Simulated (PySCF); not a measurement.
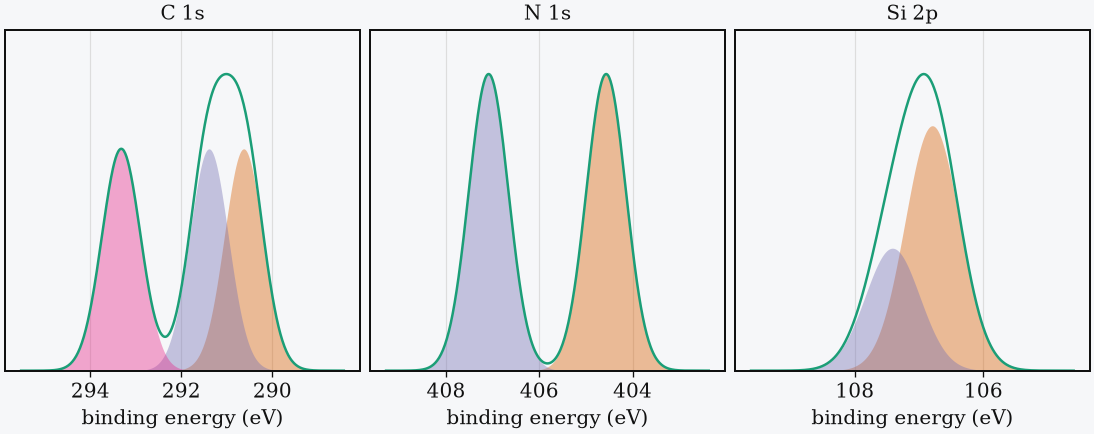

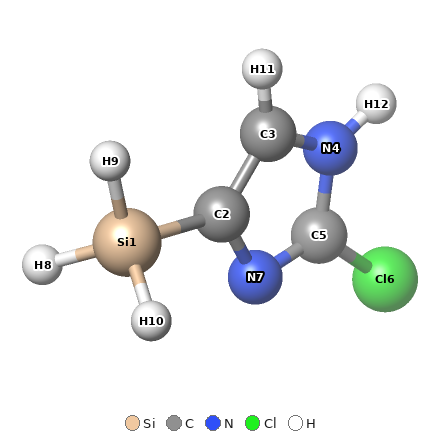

Simulated XPS of C₃H₅ClN₂Si, SMILES [SiH3]c1c[nH]c(Cl)n1. Vertical core-electron binding energies by ΔSCF (SCAN, pcX-1 on the ionised atom, pcseg-1 elsewhere, spin-free X2C; PySCF 2.14.0, at a PBE0-D3(BJ)/def2-SVP geometry (no frequency check)), gas phase, against the vacuum level. One atom of each kind was ionised; within a panel, areas follow the number of like atoms and 2j + 1 (2p levels are split by first-order spin-orbit coupling, an approximation), each panel is scaled alone, Gaussians of 1.0 eV full width. Only the regions named are shown. Lines closer than the width merge in the curve.

Which atoms give which peak?

Answer.
```
   level  atoms  binding energy (eV)
    C 1s     C5                293.3
    C 1s     C3                291.4
    C 1s     C2                290.6
    N 1s     N4                407.1
    N 1s     N7                404.6
Si 2p1/2    Si1                107.4
Si 2p3/2    Si1                106.8
```

How large is the chemical shift across the C 1s region?

Answer. 2.7 eV, from C2 at 290.6 eV to C5 at 293.3 eV.

Cost: the PySCF run behind this (12 atoms in its input) took 43 s on one thread of Arm Neoverse V2, with a peak memory of 0.54 GiB. The host was shared with other jobs.
